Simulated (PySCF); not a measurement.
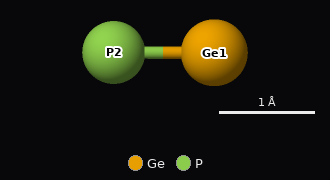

*The structure as given in the input (ball-and-stick view, seen at an oblique angle; atoms are numbered from 1 in the order of the input). Sticks mark near contacts.*

Run report: GeP, single-point calculation

- system: GeP, multiplicity 2
- method: UHF/cc-pvdz-dk, stability (PySCF 2.14.0)

Some settings of this run were made unusual or wrong on purpose.

Output:
```
PySCF version 2.14.0

[INPUT] verbose = 4
[INPUT] num. atoms = 2
[INPUT] num. electrons = 47
[INPUT] charge = 0
[INPUT] spin (= nelec alpha-beta = 2S) = 1
[INPUT] symmetry False subgroup None
[INPUT] Mole.unit = bohr
[INPUT] Symbol           X                Y                Z      unit          X                Y                Z       unit  Magmom
[INPUT]  1 Ge     0.000000000000   0.000000000000   0.000000000000 AA    0.000000000000   0.000000000000   0.000000000000 Bohr   0.0
[INPUT]  2 P      0.000000000000   0.000000000000   1.059412776262 AA    0.000000000000   0.000000000000   2.002000000000 Bohr   0.0

nuclear repulsion = 239.76023976024
number of shells = 11
number of NR pGTOs = 118
number of NR cGTOs = 45
basis = cc-pvdz-dk
ecp = {}

******** <class 'pyscf.x2c.sfx2c1e.sfX2C1eUHF'> ********
method = sfX2C1eUHF
initial guess = minao
damping factor = 0
level_shift factor = 0
DIIS = <class 'pyscf.scf.diis.CDIIS'>
diis_start_cycle = 1
diis_space = 8
diis_damp = 0
SCF conv_tol = 1e-09
SCF conv_tol_grad = None
SCF max_cycles = 50
direct_scf = True
direct_scf_tol = 1e-13
number electrons alpha = 24  beta = 23

******** <class 'pyscf.x2c.sfx2c1e.SpinFreeX2CHelper'> ********
approx = 1e
xuncontract = 1
Set gradient conv threshold to 3.16228e-05
init E= -2441.39709526995
  alpha nocc = 24  HOMO = -0.048346410353171  LUMO = 0.0943159959792959
  beta  nocc = 23  HOMO = -0.438135765663942  LUMO = -0.048346410353171

WARN: HOMO -0.048346410353171 >= LUMO -0.048346410353171

cycle= 1 E= -2436.05368224345  delta_E= 5.34  |g|= 0.172  |ddm|= 2.38
  alpha nocc = 24  HOMO = -0.273150725257939  LUMO = 0.135601671663658
  beta  nocc = 23  HOMO = -0.432725599770046  LUMO = 0.0428477968169485
  HOMO = -0.273150725258  LUMO = 0.0428477968169  gap/eV = 8.59876
cycle= 2 E= -2436.07580176101  delta_E= -0.0221  |g|= 0.0634  |ddm|= 0.651
  alpha nocc = 24  HOMO = -0.260738504155285  LUMO = 0.152449848711971
  beta  nocc = 23  HOMO = -0.407032201229568  LUMO = 0.0660143277872667
  HOMO = -0.260738504155  LUMO = 0.0660143277873  gap/eV = 8.89140
cycle= 3 E= -2436.07804614124  delta_E= -0.00224  |g|= 0.0173  |ddm|= 0.118
  alpha nocc = 24  HOMO = -0.26422255249576  LUMO = 0.153713732734851
  beta  nocc = 23  HOMO = -0.402211615387235  LUMO = 0.0698920495224713
  HOMO = -0.264222552496  LUMO = 0.0698920495225  gap/eV = 9.09172
cycle= 4 E= -2436.0784074199  delta_E= -0.000361  |g|= 0.00472  |ddm|= 0.112
  alpha nocc = 24  HOMO = -0.266236583584271  LUMO = 0.153038112403472
  beta  nocc = 23  HOMO = -0.402732467388059  LUMO = 0.0697278770169771
  HOMO = -0.266236583584  LUMO = 0.069727877017  gap/eV = 9.14206
cycle= 5 E= -2436.07844114269  delta_E= -3.37e-05  |g|= 0.0017  |ddm|= 0.0451
  alpha nocc = 24  HOMO = -0.266459109272949  LUMO = 0.153060094722481
  beta  nocc = 23  HOMO = -0.402293484861545  LUMO = 0.0700025611346047
  HOMO = -0.266459109273  LUMO = 0.0700025611346  gap/eV = 9.15559
cycle= 6 E= -2436.07844671156  delta_E= -5.57e-06  |g|= 0.000683  |ddm|= 0.021
  alpha nocc = 24  HOMO = -0.266519848444459  LUMO = 0.153100126412571
  beta  nocc = 23  HOMO = -0.402225272104277  LUMO = 0.0700694614402129
  HOMO = -0.266519848444  LUMO = 0.0700694614402  gap/eV = 9.15906
cycle= 7 E= -2436.07844844313  delta_E= -1.73e-06  |g|= 0.000353  |ddm|= 0.0122
  alpha nocc = 24  HOMO = -0.266519199581036  LUMO = 0.153127136496618
  beta  nocc = 23  HOMO = -0.402198977715408  LUMO = 0.0700737871042705
  HOMO = -0.266519199581  LUMO = 0.0700737871043  gap/eV = 9.15916
cycle= 8 E= -2436.0784490014  delta_E= -5.58e-07  |g|= 0.000145  |ddm|= 0.00528
  alpha nocc = 24  HOMO = -0.266522115602908  LUMO = 0.153133515173724
  beta  nocc = 23  HOMO = -0.402229319913868  LUMO = 0.0700553487781135
  HOMO = -0.266522115603  LUMO = 0.0700553487781  gap/eV = 9.15874
cycle= 9 E= -2436.07844911045  delta_E= -1.09e-07  |g|= 3.11e-05  |ddm|= 0.00125
  alpha nocc = 24  HOMO = -0.266524590326028  LUMO = 0.153130786210077
  beta  nocc = 23  HOMO = -0.402244724553451  LUMO = 0.0700524643104949
  HOMO = -0.266524590326  LUMO = 0.0700524643105  gap/eV = 9.15873
cycle= 10 E= -2436.07844911402  delta_E= -3.57e-09  |g|= 7.14e-06  |ddm|= 0.000467
  alpha nocc = 24  HOMO = -0.266523595387737  LUMO = 0.153130950145209
  beta  nocc = 23  HOMO = -0.402247140160531  LUMO = 0.07005391646249
  HOMO = -0.266523595388  LUMO = 0.0700539164625  gap/eV = 9.15874
cycle= 11 E= -2436.07844911413  delta_E= -1.06e-10  |g|= 1.7e-06  |ddm|= 9.14e-05
  alpha nocc = 24  HOMO = -0.266523628133177  LUMO = 0.153130894843753
  beta  nocc = 23  HOMO = -0.402247283660866  LUMO = 0.0700539641488835
  HOMO = -0.266523628133  LUMO = 0.0700539641489  gap/eV = 9.15874
```

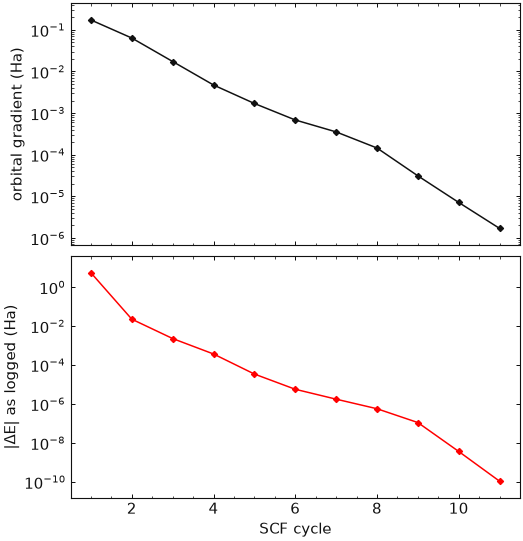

*Convergence of the self-consistent field: orbital gradient and size of the energy change against the SCF cycle.*

The residual falls at every step.

```
Extra cycle  E= -2436.07844911413  delta_E= -5.91e-12  |g|= 8.83e-07  |ddm|= 7.42e-06
converged SCF energy = -2436.07844911413  <S^2> = 0.76162845  2S+1 = 2.0115948
uhf_internal: lowest eigs of H = [0.26341279 0.26341878 0.2848026 ]
<class 'pyscf.x2c.sfx2c1e.sfX2C1eUHF'> wavefunction is stable in the internal stability analysis
uhf_real2complex: lowest eigs of H = [0.14923165 0.14925089 0.23314572]
<class 'pyscf.x2c.sfx2c1e.sfX2C1eUHF'> wavefunction is stable in the real -> complex stability analysis
uhf_external: lowest eigs of H = [1.74482431e-07 1.33238775e-01 1.33244885e-01]
<class 'pyscf.x2c.sfx2c1e.sfX2C1eUHF'> wavefunction is stable in the UHF/UKS -> GHF/GKS stability analysis
Dipole moment(X, Y, Z, Debye):  0.00000,  0.00000, -0.02960
orbital energies (hartree): [array([-0.509 , -0.5021, -0.2665,  0.1373,  0.1373,  0.1986]), array([-0.4984, -0.4984, -0.4022,  0.0701,  0.1531,  0.1531])]
```

The run was set up as follows.

Input file:
```python
from pyscf import gto, scf

mol = gto.M(
    atom='Ge 0 0 0; P 0 0 2.002',
    basis='cc-pvdz-dk',
    charge=0,
    spin=1,
    unit='bohr',
    verbose=4,
)
mf = scf.UHF(mol)
mf = mf.sfx2c1e()
mf.kernel()
mf.stability(internal=True, external=True)
mf.dip_moment()
print('orbital energies (hartree):', [e[max(0, n-3):n+3].round(4) for e, n in zip(mf.mo_energy, mol.nelec)])
```

Launch command:
```bash
OMP_NUM_THREADS=1 python input.py
```

Outcome:

```csv
quantity,value
outcome,converged
SCF energy,−2436.078449 hartree
⟨S²⟩,0.762
stability analysis,internal: stable; real -> complex: stable; UHF/UKS -> GHF/GKS: stable
dipole moment,0.03 D
hardware,"1 CPU thread, shared host"
wall time,1.4 s
```

What went wrong:

Some settings of this run were drawn to be unusual or wrong. It converged; results that depend on the unusual settings are not reference values.

Hardware used: one thread of AMD EPYC 9R14. The machine was shared with other jobs.
